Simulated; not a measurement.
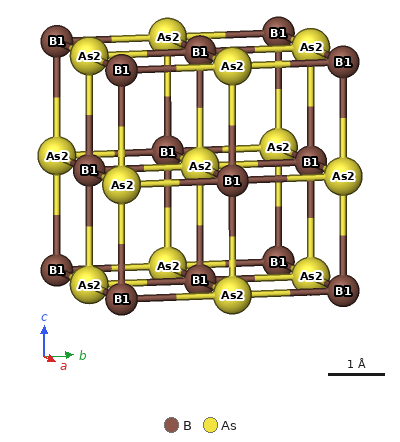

Figure 1. The structure as given in the input (ball-and-stick view of the cell 4 times as large as that of the calculation, set on its symmetry axes, seen slightly off an axis; atoms are numbered from 1 in the order of the input). Near neighbours in the crystal (not all of them lie inside the picture): B has 6 As at 2.07 Å; As has 6 B at 2.07 Å.

## Run report: BAs, single-point calculation

BAs (2 atoms in the cell), set up with DFT, PBE, plane waves, PAW, Ueff = 30 eV on B f.

Input
```yaml
crystal:
  lattice:
    - [0.0, 2.0684683848, 2.0684683848]
    - [2.0684683848, 0.0, 2.0684683848]
    - [2.0684683848, 2.0684683848, 0.0]
  atoms:
    - { symbol: B, position: [0.0, 0.0, 0.0] }
    - { symbol: As, position: [0.5, 0.5, 0.5] }
kpoints:
  mp_grid: { grid: [15, 15, 15] }
scf:
  occupations: { method: fermi_dirac, width: 0.08 }
  max_iter: 60
hamiltonian:
  xc: pbe
  pseudopotentials: { kind: paw }
  hubbard: { sites: [{ species: B, l: f, u_eff: 30.0 }] }
output:
  forces: true
  stress: true
  eigenvalues: true
  populations: true
```

Hardware: 1 thread of Arm Neoverse V2, 112 GiB of memory available, shared host.

Launch command:
```bash
dft run input.yaml --threads 1 --pin off --max-ram 2048MiB --backend cpu --events-out ev --progress --plain --runs-dir out
```

The program's output
```
Error: inconsistent input (hamiltonian.hubbard.sites[].l, hamiltonian.hubbard.sites[].shell): the file of B doesn't list 4f, and it can't be added: PBE doesn't bind the shell 4f of the free atom, whose level lies at +1.10 eV. Type an atom or ion with it (hamiltonian.pseudopotentials.projection_atoms), take another file or name another shell
```

Outcome

```csv
quantity,value
outcome,refused by the program
space group (tolerance 0.01 Å),Fm-3m (225)
```

Diagnosis

The input was spoiled on purpose: a U on a shell that isn't there (`hamiltonian.hubbard`). The program refused the input: “inconsistent input (hamiltonian.hubbard.sites[].l, hamiltonian.hubbard.sites[].shell): the file of B doesn't list 4f, and it can't be added: PBE doesn't bind the shell 4f of the free atom, whose level lies at +1.10 eV …”

The run behind this (2 atoms in its input) lasted 0.09 s of wall time on one thread of Arm Neoverse V2. The machine was shared, and the program was a development build.
